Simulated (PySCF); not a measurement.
CBrF₃, SMILES `FC(F)(F)Br`.

PySCF calculation, B3LYP/def2-SVPD, gas phase; geometry: GFN2-xTB. No frequency check shows the geometry to be a minimum. GFN2-xTB bond lengths at metals and heavier atoms can be off by up to 0.1 Å and shapes distorted, which carries into these values.

Cartesian coordinates (Å):

```
F1      -1.2712   -1.2113   -0.2587
C2      -0.8186   -0.0000    0.0000
F3      -1.2712    0.3816    1.1783
F4      -1.2712    0.8297   -0.9197
Br5      1.1210    0.0000    0.0000
```

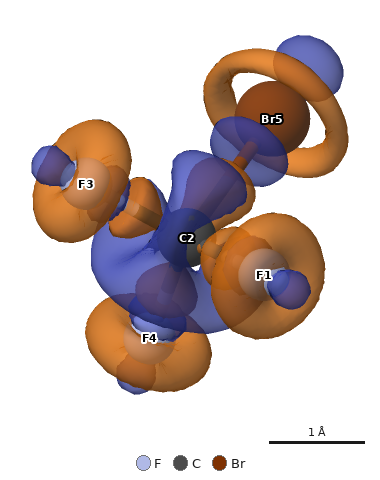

Deformation density (molecule less spherical, spin-averaged free atoms at the same positions), surfaces at ±0.1 e/Å³; orange: gain, blue: loss.

> Describe the bonding that the map shows.

C2–Br5: +0.20 e/Å³ at the bond critical point (bond length 1.94 Å). F1–C2, C2–F3 and C2–F4: +0.19 e/Å³ at the bond critical point (bond length 1.32 Å). In all, 1.2 electrons gather in the regions of gain relative to the promolecule.

> Where do the Hirshfeld charges lie?

The highest Hirshfeld charge is on C2 (+0.28 e), the lowest on F1, F3 and F4 (−0.08 e).

Run time: 12 s on 1 thread of Intel(R) Xeon(R) Platinum 8259CL CPU @ 2.50GHz (Skylake/Cascade Lake) (shared host), peak memory 0.54 GiB.
